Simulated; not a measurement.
```xyz
6
charge 0, multiplicity 1
Na   -1.7776   -1.5331   -0.7183
Al   -0.3519   -0.3658    1.7460
C     0.2868   -0.5120   -0.0357
S    -0.1125    1.2256   -0.3419
H     0.9634    1.9186    0.1126
H     1.0356   -0.9097   -0.7228
```

Work out the structure from the coordinates.

It has 6 atoms: 1 carbon, 2 hydrogen, 1 aluminium, 1 sodium and 1 sulfur (CH₂AlNaS). This geometry has C1 symmetry.

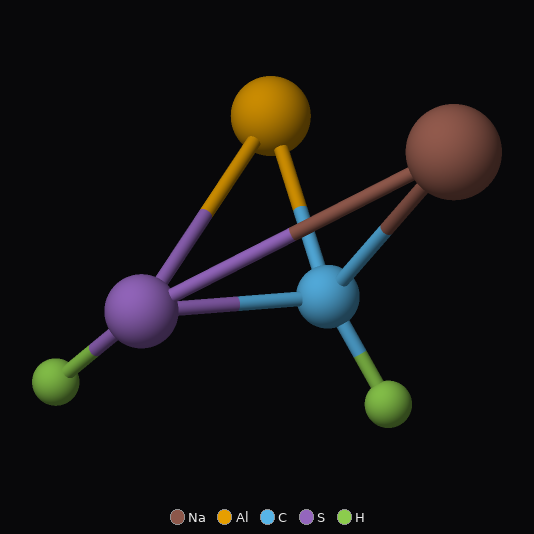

The picture comes from a calculation with the program.

Timing: the CCSD(T)/def2-TZVPP run behind this (6 atoms in its input) took 48 s of wall time on 2 threads of Arm Neoverse V2. The host was shared with other jobs. The program was a development build.
